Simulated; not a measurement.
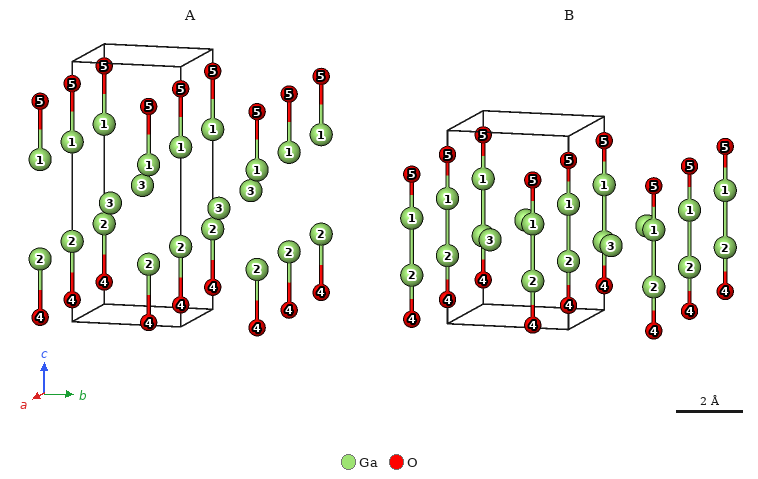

Two geometries of a crystal of Ga₃O₂ (a generated structure, set up in P4/mmm) (coarse preliminary run), drawn at one scale. One is the start of a relaxation, the other its converged end. Style: ball-and-stick. Shown: the cell of the calculation, repeated 2 × 2 × 1 with one cell outlined, slightly off an axis.

Computed with DFT PBE, scalar-relativistic, plane waves, PAW. (plane-wave cutoff 420 eV; k-point mesh 4 × 4 × 4; occupations gaussian; smearing width 0.1 eV; no spin polarisation; cell and atoms relaxed; force threshold 0.04 eV/Å; at most 70 steps)

Q: Which of the two is the end point?

A: Structure A is the relaxed one. The largest moves relative to the cell, 0.35 Å, are those of Ga1 and Ga2. Ga1 goes along +c. Largest moves by element: Ga 0.35 Å, O 0.33 Å. Cell: a = b 3.866 → 3.466 Å (−10.3 %), c 6.004 → 8.077 Å (+34.5 %). Volume +8.1 %. Near-neighbour distances that change, for instance: Ga1–Ga2 1.770 → 3.090 Å, Ga1–O5 1.366 → 1.809 Å, O4–O5 1.502 → 1.368 Å. Near contacts open: Ga1–Ga2 (1.77 → 3.09 Å). The space group stays P4/mmm (No. 123). The energy falls by 2643 meV per atom in 12 accepted moves (14 points after the start). The largest force component goes from 27 to 0.00098 eV/Å. Pressure: 73.53 GPa at the start and −0.04 GPa at the end. The SCF was repeated twice at an unchanged geometry on a basis and grid sized afresh for the cell, which shifted the energy by 59.3 meV per atom at most.

Limits of the set-up: the k-point mesh may be coarse for a cell with partly filled bands.

Time and hardware: the PBE cell relaxation behind this (5 atoms in its input) took 60 s of wall time on one thread of Intel Xeon Platinum 8259CL (Skylake/Cascade Lake), with a peak memory of 0.41 GiB. The command was `dft run input.yaml --threads 1 --pin off --max-ram 2560MiB --backend cpu --events-out ev --progress --plain --runs-dir out`. The host was shared with other jobs. The program was a development build.
